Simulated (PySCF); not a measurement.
**O$_{3}$: one change and its effect**

System: O$_{3}$ (ozone), SMILES O=[O+][O-].
Method of run A: TDDFT PBE0/6-31G*, vertical, gas phase, core orbitals frozen in the response (PySCF 2.14.0).

The geometry comes from this level: PBE0-D3(BJ)/def2-SVP. Text and figures count atoms from 1; the logs count them from 0 in places.

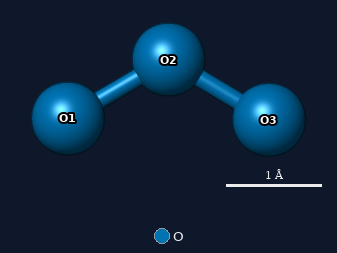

The structure (ball-and-stick view, seen on its broad side; atoms are numbered from 1 in the order of the input).

### Input, run A
```
{"job": {"kind": "uv", "xc": "PBE0", "basis": "6-31G*"}, "charge": 0, "multiplicity": 1}
O     -1.011916    -0.401259     0.060550
O     -0.062267     0.380901    -0.035655
O      1.080743    -0.081921    -0.069896
```

The first line tells a small driver script what to run in PySCF; the rest is the geometry in Å.

Launched with:
```bash
OMP_NUM_THREADS=1 python <driver script> task.json out
```

Hardware: 1 CPU thread, shared host.

### Output (run A)
```
coarse grid: 3264 points
cycle   1  E = -225.0702977498  dE =  7.323e-01  |g| = 8.524e-01  |ddm| = 2.340e+00
cycle   2  E = -224.7452261055  dE =  3.251e-01  |g| = 1.629e+00  |ddm| = 1.301e+00
cycle   3  E = -225.1957556121  dE = -4.505e-01  |g| = 4.308e-02  |ddm| = 8.606e-01
cycle   4  E = -225.1960326908  dE = -2.771e-04  |g| = 2.078e-02  |ddm| = 4.276e-02
cycle   5  E = -225.1958236210  dE =  2.091e-04  |g| = 3.787e-02  |ddm| = 3.707e-02
cycle   6  E = -225.1961143755  dE = -2.908e-04  |g| = 8.863e-04  |ddm| = 2.558e-02
cycle   7  E = -225.1961145117  dE = -1.362e-07  |g| = 2.154e-04  |ddm| = 6.333e-04
final grid: 33624 points
cycle   8  E = -225.1705684856  dE = -4.905e-06  |g| = 3.311e-03  |ddm| = 7.958e-03
cycle   9  E = -225.1705691765  dE = -6.909e-07  |g| = 2.794e-03  |ddm| = 4.409e-03
cycle  10  E = -225.1705703861  dE = -1.210e-06  |g| = 1.272e-03  |ddm| = 2.155e-03
cycle  11  E = -225.1705706538  dE = -2.678e-07  |g| = 1.637e-04  |ddm| = 7.012e-04
cycle  12  E = -225.1705706560  dE = -2.183e-09  |g| = 1.272e-04  |ddm| = 1.897e-04
cycle  13  E = -225.1705706592  dE = -3.227e-09  |g| = 5.524e-06  |ddm| = 8.443e-05
cycle  14  E = -225.1705706592  dE = -8.811e-12  |g| = 9.359e-07  |ddm| = 7.048e-06
converged SCF energy = -225.1705706592

Static polarisability (au): isotropic 12.523, principal 5.838 7.629 24.102

Singlet excitations
state   eV       nm        f      main configurations
  1   2.1931    565.3   0.00001   H->L 1.00
  2   2.5353    489.0   0.00000   H-1->L 1.00
  3   5.8989    210.2   0.12870   H-2->L 0.93
  4   9.6801    128.1   0.00149   H-4->L 0.99
  5   9.7892    126.7   0.00000   H-3->L 0.99
  6  10.2588    120.9   0.00054   H->L+1 0.94
  7  10.9627    113.1   0.03094   H-1->L+1 0.84, H->L+2 0.14
  8  11.0342    112.4   0.00000   H-2->L+1 0.99
  9  12.0099    103.2   0.03194   H-5->L 0.88
 10  13.3847     92.6   0.00021   H-1->L+2 0.98

Triplet excitations (Tamm-Dancoff, eV): 1.3092 1.5622 1.7945 8.2517
```

For run B the input was changed thus:
```diff
-"basis": "6-31G*"
+"basis": "def2-SVP"
```

How does run B compare with run A?

The total energy of run B is 108.1 kcal/mol higher, which measures the change of settings and not a stability. The HOMO goes from −9.30 to −9.45 eV. The LUMO goes from −4.46 to −4.65 eV. The lowest excitation goes from 2.19 to 2.15 eV. The strongest computed line goes from 5.90 to 5.93 eV (the strongest in each run, whichever transition that is). The number of SCF iterations is the same.

### Output (run B)
```
coarse grid: 3264 points
cycle   1  E = -224.8190522163  dE =  7.157e-01  |g| = 8.749e-01  |ddm| = 2.305e+00
cycle   2  E = -224.4957545608  dE =  3.233e-01  |g| = 1.632e+00  |ddm| = 1.433e+00
cycle   3  E = -224.9493060823  dE = -4.536e-01  |g| = 4.750e-02  |ddm| = 9.351e-01
cycle   4  E = -224.9495825272  dE = -2.764e-04  |g| = 2.451e-02  |ddm| = 5.422e-02
cycle   5  E = -224.9493028607  dE =  2.797e-04  |g| = 4.398e-02  |ddm| = 4.496e-02
cycle   6  E = -224.9496965584  dE = -3.937e-04  |g| = 8.325e-04  |ddm| = 3.048e-02
cycle   7  E = -224.9496966840  dE = -1.255e-07  |g| = 1.669e-04  |ddm| = 6.235e-04
final grid: 33624 points
cycle   8  E = -224.9983733744  dE = -9.318e-06  |g| = 4.615e-03  |ddm| = 1.416e-02
cycle   9  E = -224.9983743412  dE = -9.667e-07  |g| = 4.168e-03  |ddm| = 6.648e-03
cycle  10  E = -224.9983768458  dE = -2.505e-06  |g| = 2.047e-03  |ddm| = 3.497e-03
cycle  11  E = -224.9983775091  dE = -6.633e-07  |g| = 6.267e-04  |ddm| = 1.463e-03
cycle  12  E = -224.9983775878  dE = -7.868e-08  |g| = 7.569e-05  |ddm| = 4.711e-04
cycle  13  E = -224.9983775888  dE = -1.033e-09  |g| = 6.677e-06  |ddm| = 4.860e-05
cycle  14  E = -224.9983775888  dE = -1.148e-11  |g| = 9.602e-07  |ddm| = 8.782e-06
converged SCF energy = -224.9983775888

Static polarisability (au): isotropic 12.139, principal 5.377 7.069 23.972

Singlet excitations
state   eV       nm        f      main configurations
  1   2.1455    577.9   0.00002   H->L 1.00
  2   2.5104    493.9   0.00000   H-1->L 1.00
  3   5.9307    209.1   0.13691   H-2->L 0.93
  4   9.6362    128.7   0.00247   H-4->L 0.99
  5   9.6381    128.6   0.00001   H-3->L 0.99
  6  10.4717    118.4   0.00181   H->L+1 0.93
  7  11.1724    111.0   0.02558   H-1->L+1 0.83, H->L+2 0.15
  8  11.2533    110.2   0.00000   H-2->L+1 0.99
  9  12.0685    102.7   0.03416   H-5->L 0.87
 10  13.5103     91.8   0.00086   H-1->L+2 0.97

Triplet excitations (Tamm-Dancoff, eV): 1.2576 1.4906 1.7619 8.2430
```

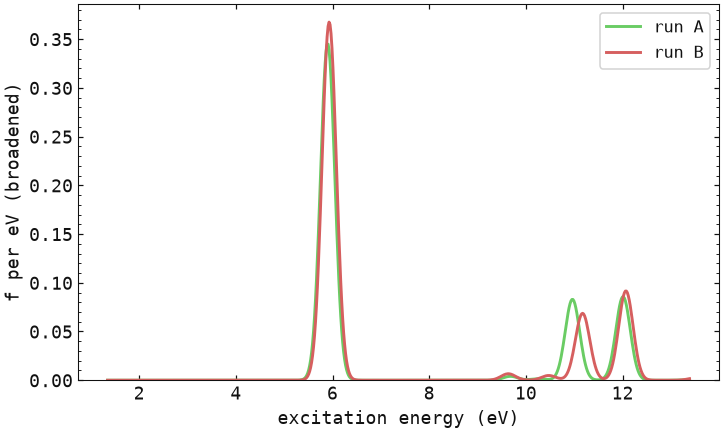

Absorption of the two runs from their computed states, each broadened by a Gaussian of 0.35 eV full width; the range ends where the shorter list of states ends.

### The two runs side by side

```tsv
quantity	run A	run B
outcome	converged	converged
total energy (hartree)	−225.170571	−224.998378
HOMO (eV)	−9.30	−9.45
LUMO (eV)	−4.46	−4.65
dipole moment (D)	0.64	0.65
lowest excitation (eV)	2.19	2.15
SCF iterations	14	14
strongest computed line (eV)	5.90	5.93
basis functions	42	42
wall time (shared host)	0.88 s	0.85 s
```

Hardware used for the timed runs behind this: one thread of Arm Neoverse V2. The machines were shared with other jobs.
